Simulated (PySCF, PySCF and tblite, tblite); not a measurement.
# C₇H₉NO: telling isomers apart by computed NMR

Aim: see whether computed shieldings tell isomers of C₇H₉NO apart.

Computed with tblite 0.8.0 (tight binding) and PySCF 2.14.0 (DFT, with response routines of our own); each step states its level. Atoms count from 0 throughout.

### Step 1. The starting structure

18 atoms, charge 0, multiplicity 1; geometry from: MMFF94s geometry. This is the first candidate.

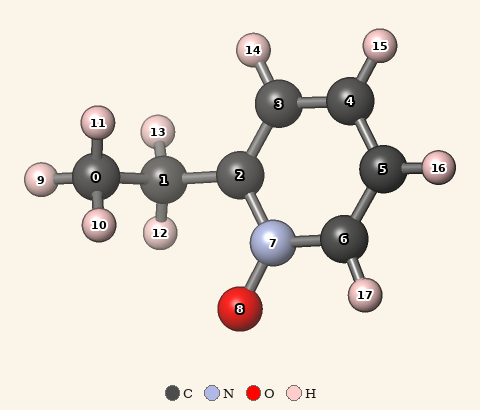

The starting geometry (carbon dark grey, nitrogen light blue, oxygen red, hydrogen pink), atoms numbered.

### Step 2. GFN2-xTB relaxation, isomer A, conformer 1

What the job is given:

```
{"job": {"xc": "GFN2-xTB", "basis": "xTB", "kind": "relax"}, "charge": 0, "multiplicity": 1}
C      2.479800     0.062100    -0.469800
C      1.555400    -0.389500     0.649900
C      0.122800    -0.142800     0.349000
C     -0.534200     1.046000     0.749700
C     -1.872200     1.251900     0.446100
C     -2.573800     0.302800    -0.297700
C     -1.913800    -0.852700    -0.708100
N     -0.575100    -1.088700    -0.394400
O     -0.024900    -2.169000    -0.801400
H      3.513700    -0.125100    -0.206200
H      2.248200    -0.467300    -1.403100
H      2.353300     1.134500    -0.657100
H      1.719500    -1.457100     0.872900
H      1.836300     0.130400     1.580700
H      0.006800     1.796600     1.331500
H     -2.371000     2.166900     0.774500
H     -3.611700     0.462300    -0.548500
H     -2.367800    -1.655100    -1.279500
```

On the command line:

```sh
$ OMP_NUM_THREADS=1 python ens_run.py task.json out
```

The driver reads the study from task.json and runs its stages one after another.

Standard output:

```text
step      E/eV     max force
  0    -721.31892    1.496
  1    -721.40627    0.622
  2    -721.43914    0.435
  3    -721.46151    0.265
  4    -721.46870    0.210
  5    -721.47240    0.176
  6    -721.47715    0.198
  7    -721.48077    0.177
  8    -721.48279    0.097
  9    -721.48383    0.103
 10    -721.48471    0.097
 11    -721.48560    0.089
 12    -721.48626    0.072
 13    -721.48669    0.053
 14    -721.48705    0.061
 15    -721.48749    0.061
 16    -721.48799    0.058
 17    -721.48840    0.048
 18    -721.48864    0.034
 19    -721.48864    0.034
 20    -721.48873    0.029
 21    -721.48896    0.026
 22    -721.48903    0.024
 23    -721.48910    0.017
 24    -721.48914    0.016
 25    -721.48919    0.022
 26    -721.48923    0.019
 27    -721.48928    0.016
 28    -721.48933    0.018
 29    -721.48937    0.020
 30    -721.48943    0.020
 31    -721.48949    0.021
 32    -721.48956    0.022
 33    -721.48963    0.021
 34    -721.48968    0.020
 35    -721.48973    0.019
 36    -721.48980    0.023
 37    -721.48987    0.022
 38    -721.48993    0.024
 39    -721.48997    0.014
 40    -721.49000    0.013
 41    -721.49002    0.011
 42    -721.49004    0.010
 43    -721.49007    0.014
 44    -721.49012    0.015
 45    -721.49017    0.015
 46    -721.49022    0.016
 47    -721.49026    0.014
 48    -721.49030    0.015
 49    -721.49035    0.014
 50    -721.49039    0.013
 51    -721.49041    0.013
 52    -721.49044    0.012
 53    -721.49045    0.012
 54    -721.49047    0.010
 55    -721.49049    0.010
 56    -721.49051    0.008
 57    -721.49052    0.008
 58    -721.49053    0.008
 59    -721.49054    0.008
 60    -721.49056    0.010
 61    -721.49058    0.013
 62    -721.49061    0.014
 63    -721.49063    0.012
 64    -721.49066    0.011
 65    -721.49069    0.014
 66    -721.49072    0.016
 67    -721.49077    0.017
 68    -721.49082    0.017
 69    -721.49086    0.015
 70    -721.49090    0.017
 71    -721.49095    0.019
 72    -721.49100    0.019
 73    -721.49104    0.020
 74    -721.49109    0.019
 75    -721.49115    0.019
 76    -721.49120    0.018
 77    -721.49125    0.016
 78    -721.49130    0.012
 79    -721.49133    0.014
 80    -721.49137    0.015
 81    -721.49140    0.010
 82    -721.49142    0.009
 83    -721.49143    0.009
 84    -721.49145    0.010
 85    -721.49146    0.009
 86    -721.49147    0.007
 87    -721.49148    0.004
 88    -721.49148    0.005
 89    -721.49148    0.003
```

The energy fell by 0.173 eV, and the atoms moved 0.09 Å (root mean square).

**GFN2-xTB relaxation, isomer A, conformer 2**

What the job is given:

```
{"job": {"xc": "GFN2-xTB", "basis": "xTB", "kind": "relax"}, "charge": 0, "multiplicity": 1}
C      2.528400    -0.735500    -0.134400
C      1.595900     0.329200     0.455700
C      0.142500     0.193300     0.159200
C     -0.429900    -0.811700    -0.645700
C     -1.803900    -0.859400    -0.863000
C     -2.633500     0.110500    -0.321800
C     -2.065200     1.116600     0.460400
N     -0.694600     1.178100     0.715400
O     -0.236300     2.111100     1.437400
H      2.470100    -0.728300    -1.223300
H      3.553800    -0.539000     0.156900
H      2.253100    -1.738800     0.220500
H      1.721400     0.303700     1.565100
H      1.947200     1.305500     0.112300
H      0.191000    -1.582200    -1.079400
H     -2.229600    -1.647600    -1.473500
H     -3.699300     0.095000    -0.490600
H     -2.619800     1.905600     0.937200
```

Standard output:

```text
step      E/eV     max force
  0    -721.31464    1.471
  1    -721.40174    0.952
  2    -721.42977    0.403
  3    -721.44910    0.310
  4    -721.45713    0.210
  5    -721.46162    0.202
  6    -721.46728    0.224
  7    -721.47315    0.232
  8    -721.47660    0.117
  9    -721.47801    0.099
 10    -721.47891    0.095
 11    -721.47985    0.085
 12    -721.48053    0.070
 13    -721.48086    0.039
 14    -721.48086    0.039
 15    -721.48098    0.030
 16    -721.48128    0.034
 17    -721.48133    0.019
 18    -721.48140    0.020
 19    -721.48145    0.021
 20    -721.48150    0.019
 21    -721.48153    0.012
 22    -721.48155    0.009
 23    -721.48155    0.006
 24    -721.48156    0.006
 25    -721.48156    0.005
 26    -721.48157    0.006
 27    -721.48157    0.005
 28    -721.48158    0.003
```

The energy fell by 0.167 eV, and the atoms moved 0.05 Å (root mean square).

### Step 3. Shieldings, isomer A, conformer 1: WP04/pcSseg-1 in dimethylsulfoxide

What the job is given:

```
{"job": {"xc": "WP04", "basis": "pcSseg-1", "solvent": "dimethylsulfoxide", "kind": "nmr", "pop": true}, "charge": 0, "multiplicity": 1}
C      2.432882     0.005654    -0.506137
C      1.545476    -0.360596     0.686428
C      0.107411    -0.090832     0.377910
C     -0.563016     1.035827     0.805732
C     -1.891179     1.250474     0.473046
C     -2.526899     0.295048    -0.303922
C     -1.832034    -0.816373    -0.715628
N     -0.534240    -1.016462    -0.392416
O      0.065890    -2.045794    -0.797306
H      3.475759    -0.184172    -0.267636
H      2.159073    -0.601034    -1.365242
H      2.316967     1.056927    -0.762222
H      1.658206    -1.428687     0.886170
H      1.845326     0.206640     1.568158
H     -0.027821     1.752719     1.409460
H     -2.410581     2.132784     0.808895
H     -3.559339     0.407566    -0.594041
H     -2.270641    -1.593372    -1.322906
```

Standard output:

```text
coarse grid: 15336 points
cycle   1  E = -411.1532008866  dE =  1.506e+00  |g| = 1.144e+00  |ddm| = 4.120e+00
cycle   2  E = -410.0777109088  dE =  1.075e+00  |g| = 2.411e+00  |ddm| = 3.300e+00
cycle   3  E = -411.3362849840  dE = -1.259e+00  |g| = 5.292e-01  |ddm| = 2.933e+00
cycle   4  E = -411.3968340647  dE = -6.055e-02  |g| = 1.906e-01  |ddm| = 5.692e-01
cycle   5  E = -411.4009739138  dE = -4.140e-03  |g| = 1.289e-01  |ddm| = 2.114e-01
cycle   6  E = -411.4048475242  dE = -3.874e-03  |g| = 1.860e-02  |ddm| = 1.244e-01
cycle   7  E = -411.4049226114  dE = -7.509e-05  |g| = 6.398e-03  |ddm| = 1.879e-02
cycle   8  E = -411.4049323867  dE = -9.775e-06  |g| = 1.502e-03  |ddm| = 5.978e-03
final grid: 149008 points
cycle   9  E = -411.4993406330  dE = -7.821e-05  |g| = 1.075e-02  |ddm| = 5.872e-02
cycle  10  E = -411.4992919967  dE =  4.864e-05  |g| = 1.843e-02  |ddm| = 2.253e-02
cycle  11  E = -411.4993636101  dE = -7.161e-05  |g| = 4.581e-03  |ddm| = 1.759e-02
cycle  12  E = -411.4993678906  dE = -4.280e-06  |g| = 5.379e-04  |ddm| = 4.013e-03
cycle  13  E = -411.4993679312  dE = -4.063e-08  |g| = 3.153e-04  |ddm| = 5.751e-04
cycle  14  E = -411.4993679535  dE = -2.223e-08  |g| = 6.466e-05  |ddm| = 2.750e-04
cycle  15  E = -411.4993679544  dE = -9.563e-10  |g| = 2.253e-05  |ddm| = 6.895e-05
converged SCF energy = -411.4993679544

GIAO shielding tensors (ppm)
atom      isotropic    diamagn.    paramagn.     s11        s22        s33       span
  0 C      160.206     247.427     -87.221    145.079    160.518    175.020     29.941
  1 C      143.488     248.605    -105.117    129.472    144.624    156.367     26.896
  2 C       11.519     257.966    -246.447    -52.671    -34.207    121.434    174.105
  3 C       42.240     257.049    -214.809    -64.371     38.183    152.909    217.280
  4 C       44.293     253.685    -209.392    -59.863     22.154    170.588    230.451
  5 C       44.075     257.794    -213.720    -66.324     36.226    162.321    228.645
  6 C       28.473     248.859    -220.386    -52.862     22.902    115.379    168.241
  7 N      -67.226     323.400    -390.626   -186.967   -136.302    121.592    308.559
  8 O      -58.943     405.075    -464.018   -267.096    -92.160    182.427    449.524
  9 H       30.747      27.085       3.662     27.094     27.597     37.550     10.456
 10 H       30.306      31.246      -0.940     24.822     31.002     35.094     10.272
 11 H       31.130      31.003       0.127     26.863     29.985     36.543      9.680
 12 H       28.606      30.463      -1.857     25.259     27.780     32.778      7.519
 13 H       29.345      30.909      -1.564     24.701     28.523     34.810     10.109
 14 H       24.459      33.708      -9.249     20.913     23.439     29.025      8.112
 15 H       24.680      30.680      -6.000     22.058     24.864     27.119      5.061
 16 H       24.576      29.105      -4.529     21.708     24.832     27.187      5.479
 17 H       23.721      30.335      -6.614     20.012     23.740     27.411      7.399
```

Run time: 38 s. Hardware: 1 thread of Intel Xeon Platinum 8488C, shared host.

Key values: HOMO -7.61 eV, LUMO -3.20 eV; dipole 5.39 D.

The fields below are evaluated on a grid from the run's orbitals.

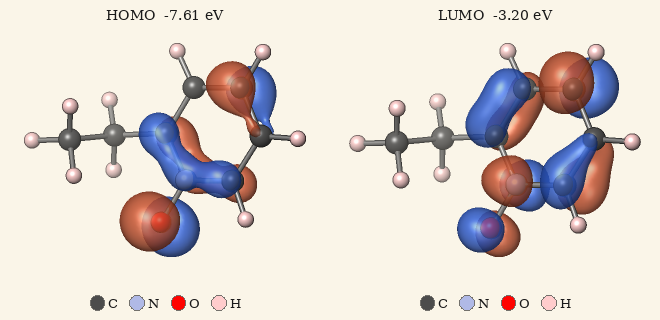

WP04/pcSseg-1 orbitals near the gap, drawn at the value that encloses 70 % of each; the two colours are the two signs.

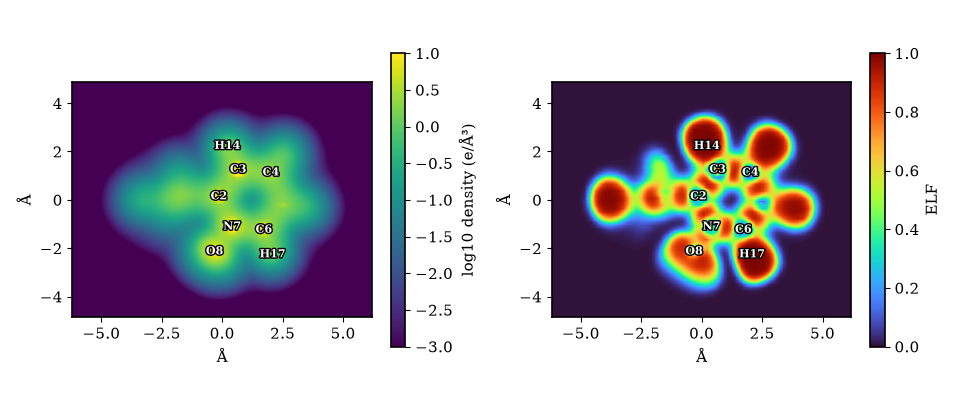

Density (left) and ELF (right) in a plane through or near 8 of the atoms.

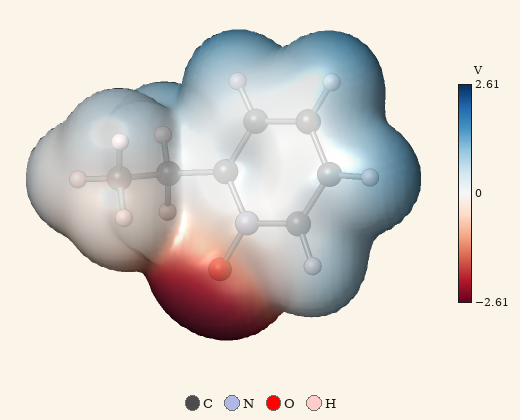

The potential that a unit positive charge feels on the 0.002 e/bohr³ surface, from -2.61 V near O8 to 1.49 V near H14.

### Step 4. Single-point energy, isomer A, conformer 1: PBE0/def2-SVP in dimethylsulfoxide

The job, as its differences from that of step 3:

```diff
@@ -1,2 +1,2 @@
-{"job": {"xc": "WP04", "basis": "pcSseg-1", "solvent": "dimethylsulfoxide", "kind": "nmr", "pop": true}, "charge": 0, "multiplicity": 1}
+{"job": {"xc": "PBE0", "basis": "def2-SVP", "solvent": "dimethylsulfoxide", "kind": "sp"}, "charge": 0, "multiplicity": 1}
 C      2.432882     0.005654    -0.506137
```

Standard output:

```text
coarse grid: 15336 points
cycle   1  E = -401.1266514405  dE =  1.645e+00  |g| = 8.640e-01  |ddm| = 4.747e+00
cycle   2  E = -400.6676976931  dE =  4.590e-01  |g| = 1.728e+00  |ddm| = 2.663e+00
cycle   3  E = -401.2600354338  dE = -5.923e-01  |g| = 2.532e-01  |ddm| = 2.077e+00
cycle   4  E = -401.2732099658  dE = -1.317e-02  |g| = 1.095e-01  |ddm| = 3.756e-01
cycle   5  E = -401.2757014422  dE = -2.491e-03  |g| = 3.340e-02  |ddm| = 1.326e-01
cycle   6  E = -401.2759756968  dE = -2.743e-04  |g| = 5.721e-03  |ddm| = 4.260e-02
cycle   7  E = -401.2759831638  dE = -7.467e-06  |g| = 2.117e-03  |ddm| = 7.619e-03
final grid: 149008 points
cycle   8  E = -401.3374814419  dE = -3.091e-05  |g| = 1.075e-02  |ddm| = 4.381e-02
cycle   9  E = -401.3374343887  dE =  4.705e-05  |g| = 1.853e-02  |ddm| = 2.970e-02
cycle  10  E = -401.3375073293  dE = -7.294e-05  |g| = 2.457e-03  |ddm| = 2.068e-02
cycle  11  E = -401.3375086648  dE = -1.335e-06  |g| = 2.723e-04  |ddm| = 2.811e-03
cycle  12  E = -401.3375086787  dE = -1.397e-08  |g| = 1.566e-04  |ddm| = 4.265e-04
cycle  13  E = -401.3375086847  dE = -5.975e-09  |g| = 3.786e-05  |ddm| = 1.804e-04
cycle  14  E = -401.3375086851  dE = -3.340e-10  |g| = 1.019e-05  |ddm| = 4.882e-05
converged SCF energy = -401.3375086851
```

Run time: 12 s. Hardware: 1 thread of Intel Xeon Platinum 8488C, shared host.

This run: HOMO -6.29 eV, LUMO -0.92 eV; dipole 4.94 D.

### Step 5. Shieldings, isomer A, conformer 2: WP04/pcSseg-1 in dimethylsulfoxide

What the job is given:

```
{"job": {"xc": "WP04", "basis": "pcSseg-1", "solvent": "dimethylsulfoxide", "kind": "nmr", "pop": false}, "charge": 0, "multiplicity": 1}
C      2.489568    -0.727365    -0.132680
C      1.575867     0.330423     0.464940
C      0.123544     0.177496     0.140226
C     -0.429050    -0.818279    -0.636399
C     -1.794925    -0.865085    -0.872868
C     -2.591487     0.117122    -0.307604
C     -2.011805     1.097292     0.461695
N     -0.680886     1.136416     0.688199
O     -0.182011     2.048932     1.399208
H      2.439430    -0.716511    -1.219227
H      3.517004    -0.527907     0.161007
H      2.221634    -1.719587     0.223593
H      1.669380     0.341303     1.556142
H      1.883328     1.328676     0.135580
H      0.215944    -1.568514    -1.063370
H     -2.221420    -1.646418    -1.480462
H     -3.658941     0.127854    -0.459482
H     -2.573933     1.890469     0.929845
```

Standard output:

```text
coarse grid: 15336 points
cycle   1  E = -411.1519562970  dE =  1.512e+00  |g| = 1.146e+00  |ddm| = 4.172e+00
cycle   2  E = -410.0861723281  dE =  1.066e+00  |g| = 2.406e+00  |ddm| = 3.346e+00
cycle   3  E = -411.3382535594  dE = -1.252e+00  |g| = 5.210e-01  |ddm| = 2.967e+00
cycle   4  E = -411.3965722106  dE = -5.832e-02  |g| = 1.884e-01  |ddm| = 5.696e-01
cycle   5  E = -411.4005516189  dE = -3.979e-03  |g| = 1.292e-01  |ddm| = 2.143e-01
cycle   6  E = -411.4044768257  dE = -3.925e-03  |g| = 1.673e-02  |ddm| = 1.243e-01
cycle   7  E = -411.4045372243  dE = -6.040e-05  |g| = 5.713e-03  |ddm| = 1.659e-02
cycle   8  E = -411.4045450322  dE = -7.808e-06  |g| = 1.355e-03  |ddm| = 5.405e-03
final grid: 149008 points
cycle   9  E = -411.4993747347  dE = -9.044e-05  |g| = 1.083e-02  |ddm| = 7.173e-02
cycle  10  E = -411.4993296395  dE =  4.510e-05  |g| = 1.801e-02  |ddm| = 2.263e-02
cycle  11  E = -411.4993983720  dE = -6.873e-05  |g| = 4.670e-03  |ddm| = 1.737e-02
cycle  12  E = -411.4994028227  dE = -4.451e-06  |g| = 5.461e-04  |ddm| = 4.149e-03
cycle  13  E = -411.4994028619  dE = -3.918e-08  |g| = 3.429e-04  |ddm| = 5.915e-04
cycle  14  E = -411.4994028883  dE = -2.642e-08  |g| = 6.642e-05  |ddm| = 3.118e-04
cycle  15  E = -411.4994028893  dE = -9.989e-10  |g| = 2.520e-05  |ddm| = 7.550e-05
converged SCF energy = -411.4994028893

GIAO shielding tensors (ppm)
atom      isotropic    diamagn.    paramagn.     s11        s22        s33       span
  0 C      162.420     248.411     -85.991    156.780    159.196    171.286     14.506
  1 C      144.818     248.465    -103.648    139.886    142.954    151.613     11.727
  2 C       11.848     258.508    -246.661    -52.290    -30.614    118.447    170.737
  3 C       45.495     257.229    -211.734    -63.785     35.827    164.444    228.229
  4 C       44.600     253.552    -208.952    -60.162     22.889    171.073    231.235
  5 C       44.679     258.009    -213.330    -66.476     37.286    163.225    229.701
  6 C       29.057     248.579    -219.521    -51.727     23.091    115.808    167.535
  7 N      -68.651     322.379    -391.029   -191.512   -135.890    121.450    312.963
  8 O      -70.653     404.535    -475.188   -297.985    -93.183    179.211    477.196
  9 H       30.566      31.132      -0.565     26.623     28.879     36.198      9.575
 10 H       30.420      26.486       3.933     25.608     28.522     37.129     11.521
 11 H       30.569      31.139      -0.570     26.628     28.880     36.199      9.572
 12 H       29.146      30.561      -1.415     23.692     29.535     34.210     10.518
 13 H       29.150      30.552      -1.401     23.702     29.530     34.219     10.516
 14 H       24.545      35.299     -10.753     20.262     22.875     30.499     10.237
 15 H       24.617      31.088      -6.471     21.772     24.763     27.317      5.545
 16 H       24.534      28.997      -4.463     21.577     24.775     27.250      5.673
 17 H       23.677      29.870      -6.193     19.839     23.878     27.314      7.475
```

It took 30 s on 1 thread of Intel Xeon Platinum 8488C, shared host.

In short: HOMO -7.62 eV, LUMO -3.19 eV; dipole 5.36 D.

### Step 6. Single-point energy, isomer A, conformer 2: PBE0/def2-SVP in dimethylsulfoxide

The job, as its differences from that of step 5:

```diff
@@ -1,2 +1,2 @@
-{"job": {"xc": "WP04", "basis": "pcSseg-1", "solvent": "dimethylsulfoxide", "kind": "nmr", "pop": false}, "charge": 0, "multiplicity": 1}
+{"job": {"xc": "PBE0", "basis": "def2-SVP", "solvent": "dimethylsulfoxide", "kind": "sp"}, "charge": 0, "multiplicity": 1}
 C      2.489568    -0.727365    -0.132680
```

Standard output:

```text
coarse grid: 15336 points
cycle   1  E = -401.1257353744  dE =  1.652e+00  |g| = 8.675e-01  |ddm| = 4.805e+00
cycle   2  E = -400.6569830574  dE =  4.688e-01  |g| = 1.741e+00  |ddm| = 2.751e+00
cycle   3  E = -401.2605098348  dE = -6.035e-01  |g| = 2.506e-01  |ddm| = 2.148e+00
cycle   4  E = -401.2732244574  dE = -1.271e-02  |g| = 1.122e-01  |ddm| = 3.746e-01
cycle   5  E = -401.2758750136  dE = -2.651e-03  |g| = 3.295e-02  |ddm| = 1.349e-01
cycle   6  E = -401.2761437206  dE = -2.687e-04  |g| = 5.236e-03  |ddm| = 4.233e-02
cycle   7  E = -401.2761498536  dE = -6.133e-06  |g| = 2.041e-03  |ddm| = 6.966e-03
final grid: 149008 points
cycle   8  E = -401.3380532946  dE = -4.086e-05  |g| = 1.074e-02  |ddm| = 5.726e-02
cycle   9  E = -401.3380084503  dE =  4.484e-05  |g| = 1.826e-02  |ddm| = 3.013e-02
cycle  10  E = -401.3380792187  dE = -7.077e-05  |g| = 2.594e-03  |ddm| = 2.092e-02
cycle  11  E = -401.3380807058  dE = -1.487e-06  |g| = 2.559e-04  |ddm| = 2.983e-03
cycle  12  E = -401.3380807166  dE = -1.080e-08  |g| = 1.682e-04  |ddm| = 4.252e-04
cycle  13  E = -401.3380807234  dE = -6.810e-09  |g| = 4.261e-05  |ddm| = 1.906e-04
cycle  14  E = -401.3380807238  dE = -4.242e-10  |g| = 1.103e-05  |ddm| = 5.262e-05
converged SCF energy = -401.3380807238
```

Wall time 12 s (1 thread of Intel Xeon Platinum 8488C, shared host).

Key values: HOMO -6.29 eV, LUMO -0.89 eV; dipole 4.85 D.

[end of part 1 of 4]
